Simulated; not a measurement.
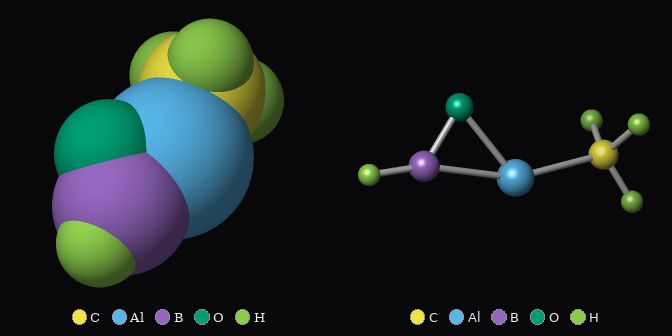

The same structure drawn twice, from different directions.

Question: What is the molecular formula?

Answer: CH₄AlBO, 8 atoms: 1 carbon, 4 hydrogen, 1 aluminium, 1 boron and 1 oxygen.

Question: Name functional groups in it.

Answer: Among them: B–H bond.

Question: What is its SMILES?

Answer: [CH3][Al]1[BH][O]1

The parts below concern this one geometry. Atoms keep their numbers from picture to picture. Computed geometry: PBE0-D4/def2-TZVP optimisation.

**Symmetry**

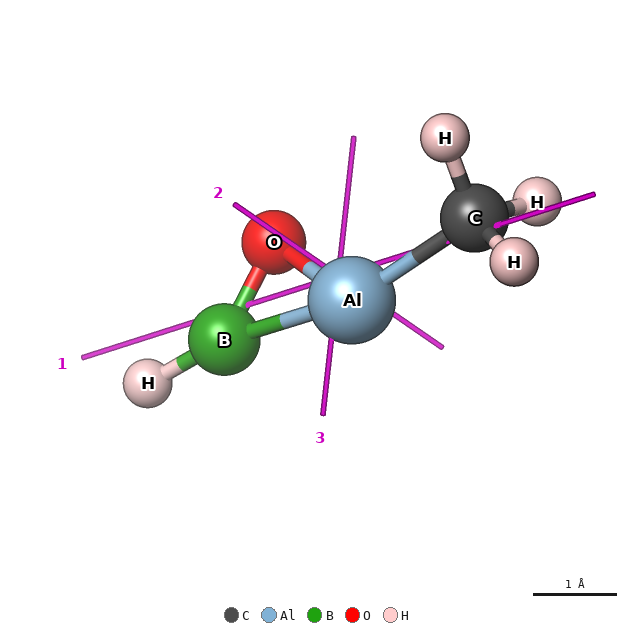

The three principal axes of inertia are drawn and numbered. Distant atoms are faded towards the background colour. Masses are those of the most abundant isotopes; constants are for the rigid equilibrium geometry.

Question: Which line is the a axis (least moment of inertia), which b and which c?

Answer: a is line 1, b is line 3, c is line 2; the moments are 20.3, 136, 153 u Å².

Question: What kind of rotor is it, and what are its rotational constants in MHz?

Answer: An asymmetric top (Cs): A = 24865, B = 3709, C = 3294 MHz. Ray's parameter κ is −0.96, close to the prolate limit.

**Vibrations**

Harmonic vibrations computed with RKS PBE0-D4/def2-TZVP at a stationary point of the same level.

Question: List the wavenumbers.

Answer: 18 modes: 58, 140, 153, 490, 555, 621, 676, 702, 749, 960, 1210, 1334, 1432, 1440, 2621, 3042, 3122, 3146 cm⁻¹.

**Levels of theory compared**

Program: an electronic-structure code.

At this fixed geometry, give vertical IP (eV) at these levels: B2PLYP (frozen core)/def2-TZVPP; B3LYP-D4/def2-TZVPP; PBE-D4/def2-TZVPP; PBE0-D4/def2-TZVPP; r2SCAN-D4/def2-TZVPP; ωB97M-V/def2-TZVPP; ωB97X-V/def2-TZVPP.

```csv
level,vertical IP (eV)
B2PLYP (frozen core)/def2-TZVPP,7.94
B3LYP-D4/def2-TZVPP,8.05
PBE-D4/def2-TZVPP,7.91
PBE0-D4/def2-TZVPP,7.96
r2SCAN-D4/def2-TZVPP,7.87
ωB97M-V/def2-TZVPP,8.05
ωB97X-V/def2-TZVPP,8.01
```

**Charges**

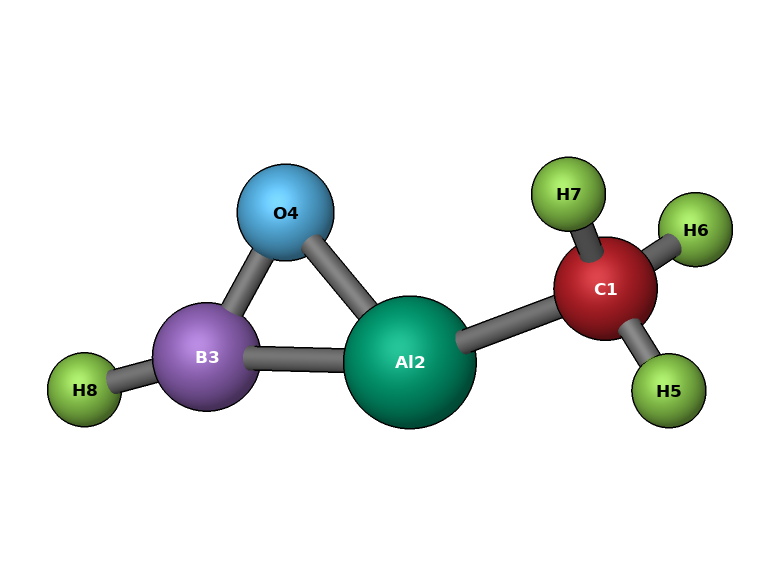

The questions are on Mulliken charges. Method: RKS PBE0-D4/def2-TZVP.

Question: Which atom carries the highest charge (most positive or least negative)?

Answer: Al2 (0.19 e).

Question: And the lowest?

Answer: C1 (−0.57 e).

Give the Mulliken charges atom by atom.

| atom | value (e) |
| --- | --- |
| C1 | −0.57 |
| Al2 | 0.19 |
| B3 | 0.18 |
| O4 | −0.31 |
| H5 | 0.15 |
| H6 | 0.15 |
| H7 | 0.15 |
| H8 | 0.05 |

Mulliken values depend strongly on the basis set and can even reverse the polarity of a bond.

Run times: 16 timed runs behind this (inputs of 8 atoms) needed 2.6 to 93 s of wall time each (median 6.8 s), on 2 threads of Arm Neoverse V1. Of these: PBE-D4/def2-TZVPP single point, 2.6 s; B3LYP-D4/def2-TZVPP single point, 3.7 s; r2SCAN-D4/def2-TZVPP single point, 5 s; wB97X-V/def2-TZVPP single point, 8 s; wB97X-V/def2-TZVPP, 16 s; PBE0-D4/def2-TZVP vibrational analysis, 93 s. Launch command: `dft run in.yaml --threads 2 --pin off --events-out ev --progress --plain --max-ram 4352MiB`. The times give a sense of scale, and aren't a controlled comparison. The hosts were shared, so the times are rough. The program was a development build.
